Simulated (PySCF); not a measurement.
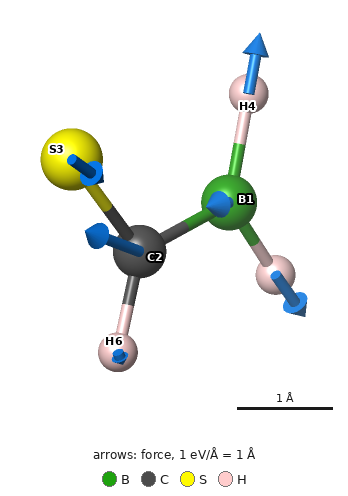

Starting geometry of CH$_{3}$BS with the computed forces as blue arrows. A ball-and-stick model, seen from a free direction.

Method: RKS PBE0-D4/def2-TZVP, density fitting (PySCF 2.14.0). 

> What follows when this structure is relaxed?

It isn't relaxed: the largest force vector, on the C atom, is 0.98 eV/Å. The final displacements have little in common with the starting forces (cosine between the two patterns −0.06). After 29 geometry steps the energy has fallen by 9.54 kcal/mol. The atom that moves furthest after the best rigid fit is an H atom (1.03 Å). By element the largest moves are H 1.03 Å, S 0.98 Å, C 0.28 Å, B 0.15 Å. Near-neighbour distances that change, for instance: B–S 2.808 → 2.172 Å, B–H 1.166 → 1.196 Å, B–C 1.549 → 1.526 Å, C–S 1.635 → 1.620 Å. Among the angles between lasting bonds that change: B–C–S 123.7° → 87.3°, B–C–H 121.0° → 145.8°, S–C–H 115.3° → 126.9°. Among other motions, torsion angles change about B–C by about 90°. The run took 3.1 min on 2 threads of Oxide Virtual Turin-like (shared host).
